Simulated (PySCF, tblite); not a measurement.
# C6H9BS: Lewis adducts, NMR shifts

Wanted: Lewis adducts, NMR shifts for C6H9BS (`CB(C)c1cccs1`).

Computed with tblite 0.8.0 and PySCF 2.14.0 and routines of our own; the level stands in each step. Atoms count from 0.

## Step 1: The starting structure

17 atoms, charge 0, multiplicity 1; geometry from: start built from the parent or by distance geometry.

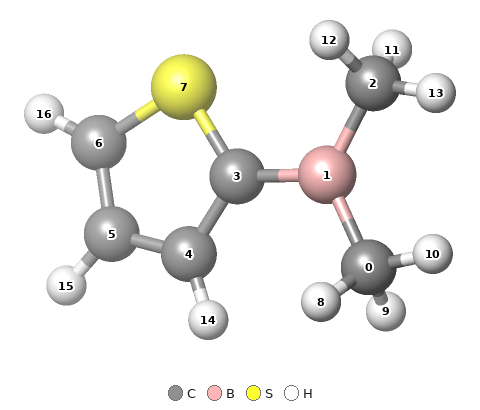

The starting geometry (carbon grey, boron pink, sulfur yellow, hydrogen white).

## Step 2: Geometry optimisation with GFN2-xTB

Job settings and geometry (Å):

```
{"job": {"kind": "relax", "xc": "GFN2-xTB", "basis": "xTB"}, "charge": 0, "multiplicity": 1}
C     -1.903000    -1.143600     0.127200
B     -1.077700     0.152700    -0.306700
C     -1.776500     1.418800    -0.887400
C      0.489700     0.159900    -0.117000
C      1.259100    -0.896500     0.428000
C      2.619800    -0.601000     0.453900
C      2.946900     0.672400    -0.022900
S      1.531800     1.426900    -0.482800
H     -1.567200    -2.022000    -0.454500
H     -1.786400    -1.342700     1.219400
H     -3.005400    -0.976400    -0.071200
H     -1.607200     2.297100    -0.240100
H     -1.409000     1.631100    -1.890500
H     -2.881800     1.261100    -0.965200
H      0.846100    -1.820700     0.750500
H      3.366500    -1.291900     0.854300
H      3.940200     1.099000    -0.061900
```

Launch:

```bash
$ OMP_NUM_THREADS=1 python redox_run.py task.json out
```

This one command runs all jobs of the session in turn.

Standard output:

```text
step      E/eV     max force
  0    -595.18899    2.583
  1    -595.43521    0.687
  2    -595.47080    0.344
  3    -595.48747    0.306
  4    -595.49453    0.204
  5    -595.49772    0.113
  6    -595.49923    0.091
  7    -595.50071    0.124
  8    -595.50227    0.137
  9    -595.50371    0.125
 10    -595.50475    0.071
 11    -595.50549    0.075
 12    -595.50612    0.078
 13    -595.50680    0.083
 14    -595.50752    0.069
 15    -595.50828    0.084
 16    -595.50908    0.085
 17    -595.50984    0.104
 18    -595.51040    0.074
 19    -595.51075    0.036
 20    -595.51095    0.030
 21    -595.51110    0.029
 22    -595.51122    0.026
 23    -595.51134    0.028
 24    -595.51146    0.032
 25    -595.51157    0.025
 26    -595.51163    0.015
 27    -595.51167    0.014
 28    -595.51170    0.016
 29    -595.51174    0.016
 30    -595.51179    0.020
 31    -595.51183    0.020
 32    -595.51187    0.014
 33    -595.51192    0.020
 34    -595.51196    0.024
 35    -595.51201    0.022
 36    -595.51205    0.021
 37    -595.51208    0.016
 38    -595.51212    0.019
 39    -595.51216    0.021
 40    -595.51220    0.017
 41    -595.51223    0.015
 42    -595.51225    0.011
 43    -595.51226    0.012
 44    -595.51227    0.011
 45    -595.51228    0.010
 46    -595.47994    0.876
 47    -595.50444    0.419
 48    -595.51259    0.281
 49    -595.51383    0.166
 50    -595.51453    0.062
 51    -595.51460    0.032
 52    -595.51465    0.012
 53    -595.51467    0.012
 54    -595.51469    0.014
 55    -595.51471    0.011
 56    -595.51473    0.012
 57    -595.51476    0.014
 58    -595.51479    0.014
 59    -595.51482    0.015
 60    -595.51484    0.015
 61    -595.51487    0.014
 62    -595.51491    0.017
 63    -595.51495    0.016
 64    -595.51499    0.013
 65    -595.51502    0.014
 66    -595.51506    0.017
 67    -595.51509    0.013
 68    -595.51512    0.013
 69    -595.51514    0.014
 70    -595.51518    0.016
 71    -595.51523    0.022
 72    -595.51531    0.027
 73    -595.51541    0.027
 74    -595.51551    0.022
 75    -595.51560    0.023
 76    -595.51571    0.031
 77    -595.51587    0.045
 78    -595.51614    0.064
 79    -595.51652    0.067
 80    -595.51699    0.059
 81    -595.51707    0.094
 82    -595.51689    0.177
 83    -595.51807    0.048
 84    -595.51842    0.051
 85    -595.51819    0.183
 86    -595.51932    0.031
 87    -595.51963    0.033
 88    -595.51966    0.126
 89    -595.52017    0.034
 90    -595.52037    0.033
 91    -595.52082    0.126
 92    -595.52134    0.024
 93    -595.52155    0.028
 94    -595.52177    0.037
 95    -595.52187    0.032
 96    -595.52207    0.030
 97    -595.52223    0.027
 98    -595.52234    0.023
 99    -595.52243    0.026
100    -595.52253    0.024
101    -595.52260    0.023
102    -595.52266    0.021
103    -595.52271    0.016
104    -595.52278    0.024
105    -595.52288    0.028
106    -595.52301    0.025
107    -595.52308    0.017
108    -595.52311    0.017
109    -595.52316    0.018
110    -595.52320    0.014
111    -595.52326    0.014
112    -595.52329    0.015
113    -595.52337    0.022
114    -595.52345    0.027
115    -595.52357    0.022
116    -595.52364    0.016
117    -595.52367    0.014
118    -595.52368    0.012
119    -595.52370    0.010
```

Along the way: (not every step is listed)

```tsv
step	energy from step 0 (eV)	largest force (eV/Å)
0	0.0000	2.5826
1	-0.2462	0.6873
2	-0.2818	0.3440
3	-0.2985	0.3060
4	-0.3055	0.2045
5	-0.3087	0.1131
6	-0.3102	0.0907
7	-0.3117	0.1240
8	-0.3133	0.1366
18	-0.3214	0.0739
28	-0.3227	0.0159
38	-0.3231	0.0189
48	-0.3236	0.2811
58	-0.3258	0.0145
68	-0.3261	0.0132
78	-0.3271	0.0639
88	-0.3307	0.1260
98	-0.3333	0.0234
108	-0.3341	0.0173
114	-0.3345	0.0271
115	-0.3346	0.0223
116	-0.3347	0.0158
117	-0.3347	0.0136
118	-0.3347	0.0116
119	-0.3347	0.0101
```

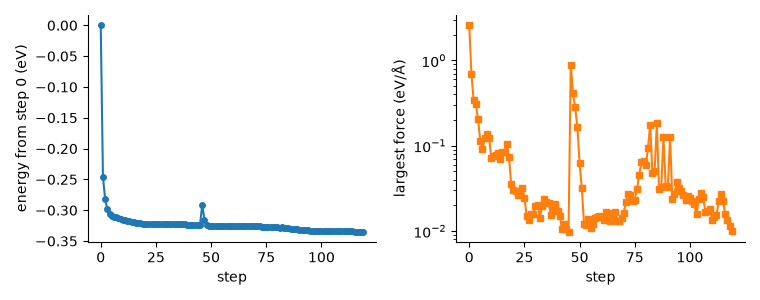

Energy and force, step by step.

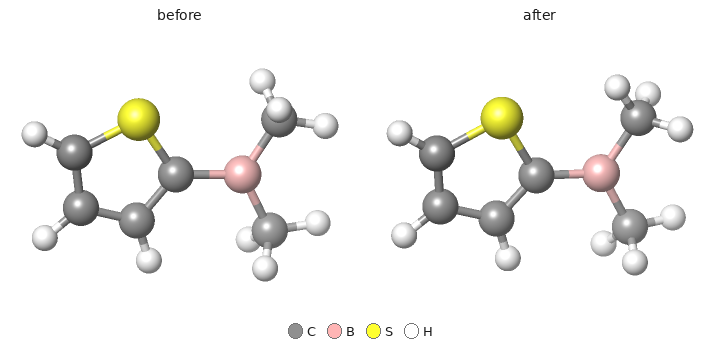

The geometry before (left) and after (right).

Distances of close pairs at the start and the end, largest changes first:

```tsv
bond	before (Å)	after (Å)	change (Å)
C3–S7	1.681	1.750	+0.069
C0–H10	1.133	1.087	-0.046
B1–C3	1.579	1.536	-0.043
C6–S7	1.668	1.709	+0.041
C3–C4	1.416	1.376	-0.040
C5–C6	1.399	1.362	-0.036
C2–H13	1.119	1.089	-0.031
C0–H9	1.116	1.088	-0.028
```

The end geometry stands in the next job.

## Step 3: Vibrational analysis with GFN2-xTB

Job settings and geometry (Å):

```
{"job": {"kind": "ir", "xc": "GFN2-xTB", "basis": "xTB"}, "charge": 0, "multiplicity": 1}
C     -1.918345    -1.095224     0.183266
B     -1.047599     0.144852    -0.268650
C     -1.746585     1.414297    -0.891447
C      0.477802     0.101460    -0.092165
C      1.263295    -0.888300     0.452894
C      2.638613    -0.604542     0.464263
C      2.916091     0.614172    -0.077324
S      1.505441     1.422488    -0.604016
H     -1.777742    -1.920446    -0.514769
H     -1.629657    -1.473551     1.161463
H     -2.983564    -0.881095     0.210765
H     -2.275593     1.958441    -0.108308
H     -1.057788     2.114978    -1.358106
H     -2.502508     1.142632    -1.626274
H      0.849689    -1.804356     0.836479
H      3.389942    -1.268931     0.854070
H      3.872936     1.083890    -0.196494
```

Standard output:

```text
mode    cm-1     km/mol
  1      18.0      0.28
  2      47.2      0.38
  3      77.2      2.92
  4     129.2      0.13
  5     147.0      0.07
  6     258.6      0.22
  7     339.3      0.72
  8     349.6      0.99
  9     453.7      1.60
 10     472.5      1.69
 11     548.2      0.61
 12     638.9      1.25
 13     724.2      0.82
 14     730.8      8.21
 15     749.3     13.25
 16     811.0     17.99
 17     823.7      6.49
 18     857.8      0.69
 19     858.8     14.65
 20     863.4     21.56
 21     872.4    114.18
 22     957.2      9.68
 23    1078.7      2.12
 24    1086.7     32.97
 25    1141.5    115.67
 26    1176.0     34.44
 27    1221.8    198.00
 28    1341.6     41.57
 29    1384.6     39.34
 30    1390.7     23.53
 31    1422.2    105.15
 32    1484.0      0.57
 33    1491.3      1.17
 34    1492.0      0.88
 35    1500.6      2.65
 36    1525.4     57.40
 37    2996.9     12.17
 38    3002.9     36.98
 39    3022.6     20.38
 40    3028.9     36.82
 41    3033.8     30.08
 42    3043.4     44.32
 43    3116.9     17.00
 44    3128.4     34.10
 45    3155.8     11.61
ZPE 346.886  H(298)-E 374.657  G(298)-E 255.951 kJ/mol  S 398.15 J/(mol K)
```

Which atoms move in the most intense modes:

```tsv
cm⁻¹	km/mol	atoms
872	114.2	B1 23 %, H13 16 %, H8 15 %
1142	115.7	B1 60 %, H14 10 %, C2 10 %
1222	198.0	B1 34 %, H15 20 %, C3 11 %
1342	41.6	C5 27 %, C4 19 %, C6 16 %, C3 15 %
1385	39.3	H8 23 %, H9 21 %, H10 16 %, C0 13 %
1422	105.2	C5 37 %, C4 27 %, C3 17 %, C6 15 %
1525	57.4	C4 24 %, C5 24 %, C3 23 %, C6 19 %
3043	44.3	H10 87 %
```

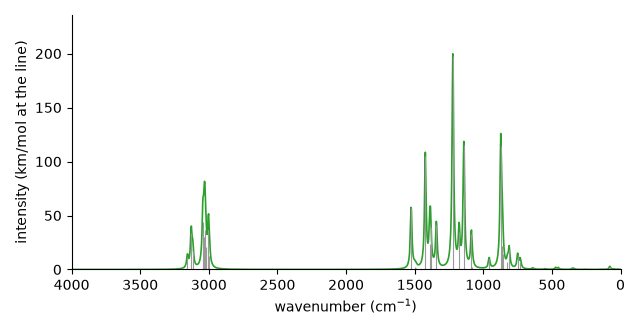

The infrared spectrum from these modes, unscaled. Lines are broadened to a width of 14 cm⁻¹ (Lorentzian).

## Step 4: Optimising the geometry at PBE0-D3(BJ)/ma-def2-SVP

Settings changed since step 3:

```diff
@@ -1,2 +1,2 @@
-{"job": {"kind": "ir", "xc": "GFN2-xTB", "basis": "xTB"}, "charge": 0, "multiplicity": 1}
+{"job": {"xc": "PBE0", "basis": "ma-def2-SVP", "d3": "d3bj", "grid": 1, "kind": "geom"}, "charge": 0, "multiplicity": 1}
 C     -1.918345    -1.095224     0.183266
```

Standard output:

```text
step   0  E = -656.36797134  max force = 0.012377
step   1  E = -656.37013769  max force = 0.001595
step   2  E = -656.37019382  max force = 0.000256
step   3  E = -656.37025560  max force = 0.001011
step   4  E = -656.37032902  max force = 0.001745
step   5  E = -656.37038429  max force = 0.001262
step   6  E = -656.37044268  max force = 0.000360
step   7  E = -656.37045589  max force = 0.000304
optimisation converged
```

It took 1.8 min on 1 thread of Arm Neoverse V2, shared host; peak memory 0.85 GiB.

Relaxation path:

```tsv
step	energy from step 0 (eV)	largest force component (eV/Å)
0	0.0000	0.6365
1	-0.0589	0.0820
2	-0.0605	0.0132
3	-0.0622	0.0520
4	-0.0642	0.0897
5	-0.0657	0.0649
6	-0.0672	0.0185
7	-0.0676	0.0156
```

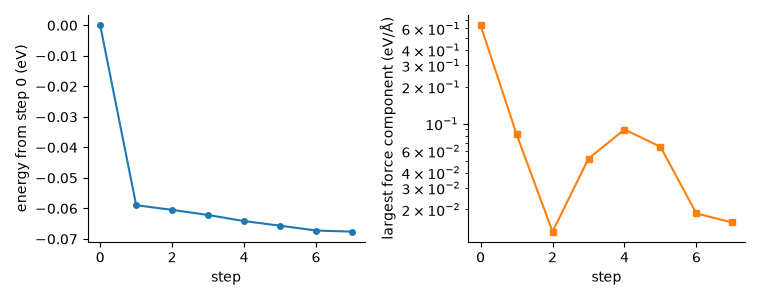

Energy and largest force along the relaxation.

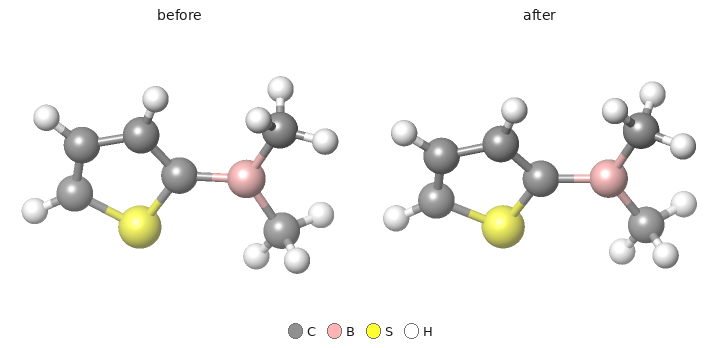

Before and after, at one scale.

Close pairs (by a distance rule), those that changed most:

```tsv
bond	before (Å)	after (Å)	change (Å)
C6–H16	1.073	1.090	+0.018
C0–H8	1.090	1.107	+0.017
C4–H14	1.076	1.092	+0.016
C2–H11	1.091	1.106	+0.016
C5–H15	1.076	1.091	+0.015
C5–C6	1.362	1.377	+0.015
C0–H10	1.087	1.101	+0.015
C2–H13	1.089	1.103	+0.014
```

The final coordinates are the input of the step that follows.

```tsv
at the end point	value
point group (found at 0.08 Å tolerance)	C1
rotational constants (GHz, main isotopes)	3.209, 1.285, 0.929
dipole moment (D)	0.85
```

## Step 5: Single point (C₆H₉BS): wB97X-D3(BJ)/ma-def2-SVP

Geometry: PBE0-D3(BJ)/ma-def2-SVP.

Job settings and geometry (Å):

```
{"job": {"kind": "sp", "xc": "wB97X", "basis": "ma-def2-SVP", "d3": "d3bj", "grid": 2}, "charge": 0, "multiplicity": 1}
C     -1.895331    -1.133766     0.170818
B     -1.040445     0.094349    -0.321354
C     -1.757937     1.264958    -1.092179
C      0.485474     0.120667    -0.063566
C      1.273647    -0.769286     0.652358
C      2.648309    -0.438250     0.679224
C      2.913209     0.715814    -0.023992
S      1.496167     1.381281    -0.701770
H     -1.973931    -1.830995    -0.685730
H     -1.462542    -1.706482     1.004103
H     -2.929591    -0.855148     0.427609
H     -2.372525     1.824021    -0.361817
H     -1.095626     1.991167    -1.586563
H     -2.472478     0.876665    -1.837436
H      0.855510    -1.646338     1.150263
H      3.416146    -1.019719     1.192198
H      3.880526     1.197338    -0.170444
```

Standard output:

```text
coarse grid: 14808 points
cycle   1  E = -656.8636565877  dE =  1.431e+00  |g| = 3.268e-01  |ddm| = 7.997e+00
cycle   2  E = -656.8924394467  dE = -2.878e-02  |g| = 2.040e-01  |ddm| = 2.446e+00
cycle   3  E = -656.9025538162  dE = -1.011e-02  |g| = 6.648e-02  |ddm| = 6.130e-01
cycle   4  E = -656.9038145859  dE = -1.261e-03  |g| = 2.670e-02  |ddm| = 3.182e-01
cycle   5  E = -656.9040131793  dE = -1.986e-04  |g| = 4.593e-03  |ddm| = 1.017e-01
cycle   6  E = -656.9040224804  dE = -9.301e-06  |g| = 1.609e-03  |ddm| = 2.647e-02
final grid: 138552 points
cycle   7  E = -656.9716363648  dE = -1.828e-05  |g| = 2.851e-03  |ddm| = 1.003e-01
cycle   8  E = -656.9716371777  dE = -8.129e-07  |g| = 2.434e-03  |ddm| = 1.417e-02
cycle   9  E = -656.9716387700  dE = -1.592e-06  |g| = 3.165e-04  |ddm| = 6.381e-03
cycle  10  E = -656.9716388151  dE = -4.501e-08  |g| = 1.855e-04  |ddm| = 1.455e-03
cycle  11  E = -656.9716388311  dE = -1.606e-08  |g| = 4.346e-05  |ddm| = 8.174e-04
cycle  12  E = -656.9716388342  dE = -3.051e-09  |g| = 3.459e-05  |ddm| = 3.059e-04
converged SCF energy = -656.9716388342
```

Wall time 18 s (1 thread of Arm Neoverse V2, shared host); peak memory 0.98 GiB.

Orbitals, density, ELF and potential are computed afterwards from the orbital file.

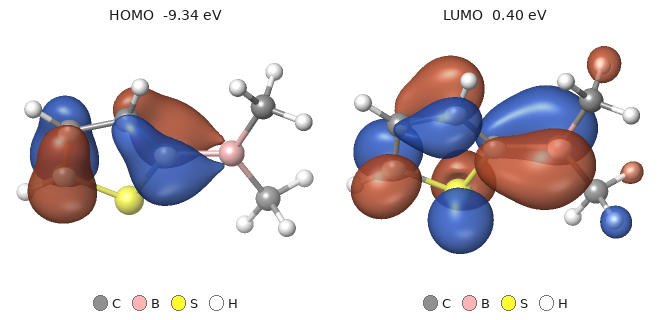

Frontier orbitals at wB97X/ma-def2-SVP; each surface holds 70 % of the orbital's density, blue and red mark the sign.

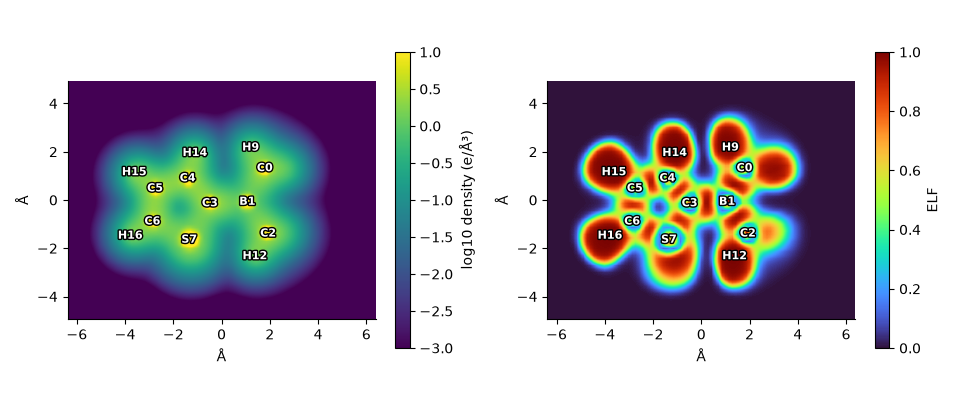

Density (left) and ELF (right) in a plane through or near 13 of the atoms.

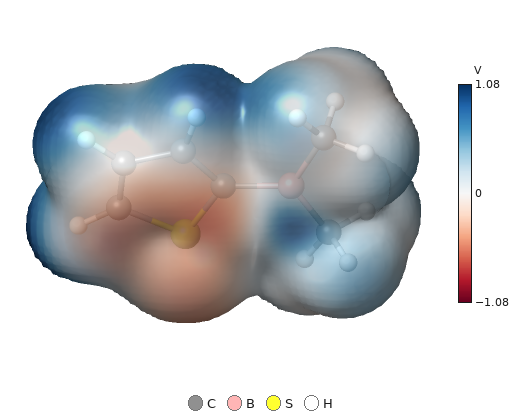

The potential that a unit positive charge feels on the 0.002 e/bohr³ surface, from -0.56 V near C3 to 1.08 V near H16.

## Step 6: Geometry optimisation with GFN2-xTB

This step treats C6H10BS−, `C[BH-](C)c1cccs1`.

Job settings and geometry (Å):

```
{"job": {"kind": "relax", "xc": "GFN2-xTB", "basis": "xTB"}, "charge": -1, "multiplicity": 1}
C     -1.879100    -1.139900     0.165500
B     -1.051200     0.103000    -0.344400
C     -1.740500     1.257300    -1.089000
C      0.483000     0.135300    -0.084200
C      1.270400    -0.773100     0.663700
C      2.637300    -0.440000     0.670400
C      2.913600     0.721600    -0.035000
S      1.507600     1.390300    -0.696700
H     -1.964900    -1.837800    -0.687000
H     -1.471900    -1.709200     1.009400
H     -2.936500    -0.859100     0.420700
H     -2.381000     1.817300    -0.361900
H     -1.106800     1.993500    -1.570000
H     -2.465100     0.874700    -1.846300
H      0.848000    -1.629400     1.150800
H      3.409800    -1.017800     1.213200
H      3.881700     1.203500    -0.167400
H     -0.564800    -0.283500    -1.383000
```

Standard output:

```text
step      E/eV     max force
  0    -613.21772    3.753
  1    -613.74881    2.088
  2    -614.09154    1.821
  3    -614.35623    1.299
  4    -614.48705    0.926
  5    -614.57513    0.784
  6    -614.62475    0.656
  7    -614.68216    0.659
  8    -614.73385    0.535
  9    -614.77294    0.554
 10    -614.80395    0.494
 11    -614.82800    0.384
 12    -614.84653    0.298
 13    -614.86117    0.256
 14    -614.87221    0.234
 15    -614.88217    0.288
 16    -614.89135    0.306
 17    -614.90085    0.233
 18    -614.91146    0.293
 19    -614.92357    0.294
 20    -614.93625    0.290
 21    -614.94672    0.223
 22    -614.95349    0.183
 23    -614.95847    0.198
 24    -614.96374    0.206
 25    -614.97009    0.187
 26    -614.97757    0.214
 27    -614.98552    0.185
 28    -614.99306    0.194
 29    -614.99934    0.178
 30    -615.00360    0.148
 31    -615.00657    0.132
 32    -615.00953    0.120
 33    -615.01257    0.127
 34    -615.01483    0.125
 35    -615.01596    0.087
 36    -615.01650    0.048
 37    -615.01692    0.051
 38    -615.01735    0.060
 39    -615.01788    0.081
 40    -615.01860    0.070
 41    -615.01943    0.059
 42    -615.02034    0.070
 43    -615.02119    0.053
 44    -615.02196    0.061
 45    -615.02277    0.066
 46    -615.02363    0.069
 47    -615.02438    0.060
 48    -615.02493    0.058
 49    -615.02536    0.054
 50    -615.02580    0.059
 51    -615.02627    0.066
 52    -615.02672    0.052
 53    -615.02715    0.059
 54    -615.02770    0.060
 55    -615.02844    0.106
 56    -615.02931    0.119
 57    -615.03013    0.083
 58    -615.03075    0.070
 59    -615.03133    0.072
 60    -615.03194    0.092
 61    -615.03279    0.091
 62    -615.03348    0.062
 63    -615.03414    0.059
 64    -615.03468    0.056
 65    -615.03523    0.095
 66    -615.03587    0.089
 67    -615.03681    0.093
 68    -615.03801    0.077
 69    -615.03864    0.084
 70    -615.03955    0.075
 71    -615.04012    0.061
 72    -615.04058    0.047
 73    -615.04087    0.043
 74    -615.04118    0.056
 75    -615.04158    0.059
 76    -615.04221    0.081
 77    -615.04333    0.103
 78    -615.04465    0.109
 79    -615.04628    0.126
 80    -615.04857    0.118
 81    -615.04935    0.280
 82    -615.05485    0.188
 83    -615.05971    0.188
 84    -615.05443    0.642
 85    -615.06863    0.179
 86    -615.07307    0.173
 87    -615.07479    0.417
 88    -615.07926    0.141
 89    -615.08238    0.151
 90    -615.08984    0.357
 91    -615.09356    0.087
 92    -615.09551    0.052
 93    -615.09615    0.136
 94    -615.09682    0.048
 95    -615.09705    0.042
 96    -615.09740    0.038
 97    -615.09767    0.043
 98    -615.09810    0.051
 99    -615.09854    0.051
100    -615.09911    0.058
101    -615.09966    0.062
102    -615.10019    0.056
103    -615.10070    0.051
104    -615.10130    0.056
105    -615.10210    0.060
106    -615.10314    0.066
107    -615.10418    0.078
108    -615.10497    0.057
109    -615.10546    0.060
110    -615.10583    0.049
111    -615.10617    0.046
112    -615.10651    0.029
113    -615.10665    0.025
114    -615.10679    0.027
115    -615.10693    0.027
116    -615.10707    0.021
117    -615.10713    0.016
118    -615.10716    0.016
119    -615.10719    0.015
120    -615.10722    0.016
121    -615.10726    0.015
122    -615.10729    0.013
123    -615.10732    0.010
124    -615.10733    0.008
```

Along the way: (not every step is listed)

```tsv
step	energy from step 0 (eV)	largest force (eV/Å)
0	0.0000	3.7529
1	-0.5311	2.0882
2	-0.8738	1.8213
3	-1.1385	1.2987
4	-1.2693	0.9265
5	-1.3574	0.7838
6	-1.4070	0.6560
7	-1.4644	0.6590
8	-1.5161	0.5351
19	-1.7059	0.2938
30	-1.7859	0.1479
41	-1.8017	0.0595
52	-1.8090	0.0517
63	-1.8164	0.0587
74	-1.8235	0.0559
85	-1.8509	0.1794
96	-1.8797	0.0378
107	-1.8865	0.0780
118	-1.8894	0.0163
119	-1.8895	0.0154
120	-1.8895	0.0160
121	-1.8895	0.0146
122	-1.8896	0.0133
123	-1.8896	0.0104
124	-1.8896	0.0082
```

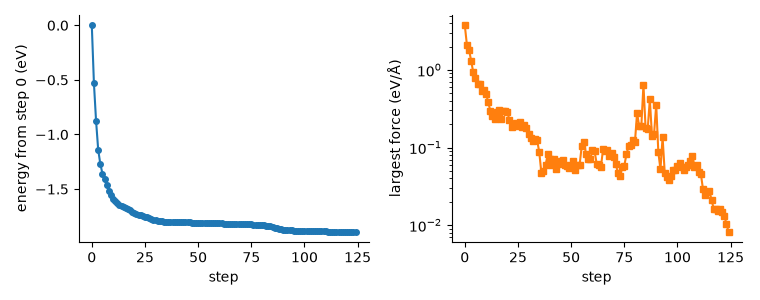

Energy and force, step by step.

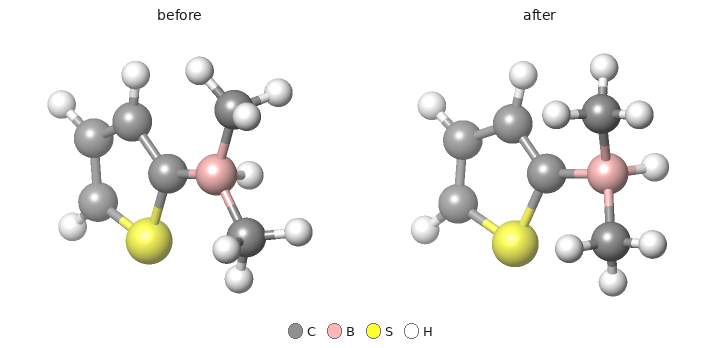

The geometry before (left) and after (right).

Distances of close pairs at the start and the end, largest changes first:

```tsv
bond	before (Å)	after (Å)	change (Å)
B1–C2	1.537	1.644	+0.107
C0–B1	1.578	1.647	+0.069
B1–C3	1.556	1.619	+0.063
C3–C4	1.416	1.365	-0.051
C6–S7	1.692	1.731	+0.040
C5–C6	1.387	1.356	-0.031
C0–H10	1.123	1.093	-0.031
C2–H11	1.119	1.093	-0.026
```

The final coordinates are the input of the step that follows.

(Continued in part 2 of 4.)
